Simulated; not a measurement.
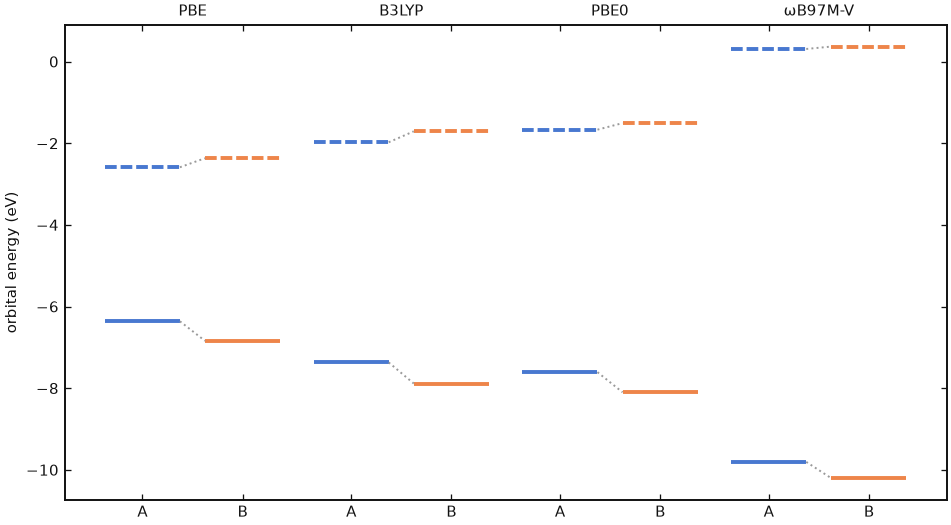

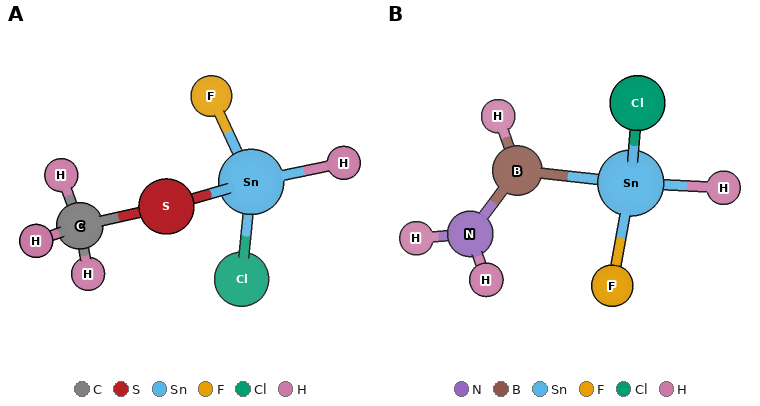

One change: A, CH₄ClFSSn (SMILES C[S][Sn@H]([F])[Cl]), becomes B, BSnNH₄ClF (SMILES N[BH][Sn@H]([F])[Cl]). CH₃S (bound through S) on Sn is replaced by BNH₃ (bound through B). HOMO (solid) and LUMO (dashed) computed in def2-TZVPP at PBE0-D4/def2-TZVP geometries, both minima by their frequencies, gas phase. Empty levels above zero depend strongly on the basis.

What does the change do to HOMO and LUMO?

Answer. PBE: the HOMO falls by 0.48 eV, the LUMO rises by 0.22 eV, and the separation goes from 3.77 to 4.47 eV. B3LYP: the HOMO falls by 0.52 eV, the LUMO rises by 0.27 eV, and the separation goes from 5.39 to 6.18 eV. PBE0: the HOMO falls by 0.49 eV, the LUMO rises by 0.16 eV, and the separation goes from 5.94 to 6.59 eV. ωB97M-V: the HOMO falls by 0.40 eV, the LUMO rises by 0.06 eV, and the separation goes from 10.12 to 10.57 eV.

Do the functionals agree on the effect?

Answer. They agree on the direction for both levels; the HOMO shift lies between −0.52 and −0.40 eV and the LUMO shift between 0.06 and 0.27 eV, while the separations themselves differ by up to 6.3 eV between functionals.

Note: core potentials past krypton; spin-orbit coupling is left out, and with Sn it can shift these values; one conformer of each flexible molecule.
